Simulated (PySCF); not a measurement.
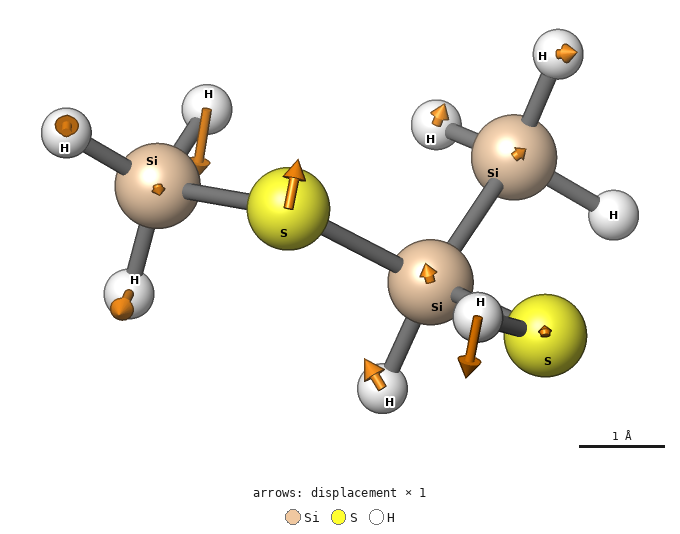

A relaxation of Si3H8S2. The starting structure is drawn; orange arrows show the displacements, at their true length. The two geometries are superimposed by the best rigid fit.

The picture is a ball-and-stick view, seen from a free direction.

The start comes from GFN2-xTB. Its atoms were then displaced at random by about 0.01 Å.

These are results of PySCF 2.14.0, density-fitted response routines, PBE0-D3(BJ)/def2-SVP geometry optimisation, gas phase, not measurements. 

**Which element moves most?**

Hydrogen: up to 0.91 Å, against 0.61 Å for sulfur.

**What happened in the run?**

The atom that moves furthest after the best rigid fit is an H atom (0.91 Å). By element the largest moves are H 0.91 Å, S 0.61 Å, Si 0.25 Å. Some distances before and after: H–Si 1.432 → 1.493 Å, H–S 1.300 → 1.352 Å, Si–Si 2.299 → 2.338 Å, H–Si 1.466 → 1.493 Å. Among the angles between lasting bonds that change: Si–S–Si 104.7° → 97.3°, S–Si–S 103.5° → 110.1°, S–Si–H 105.8° → 111.6°. Among other motions, groups turn about S–Si by about 45°, S–Si by about 25°. The energy falls by 7.99 kcal/mol in 13 geometry steps.

Time and hardware: the PBE0-D3(BJ)/def2-SVP geometry optimisation behind this (13 atoms in its input) took 1.7 min of wall time on one thread of Arm Neoverse V2, with a peak memory of 0.56 GiB. The host was shared, so the time is rough.
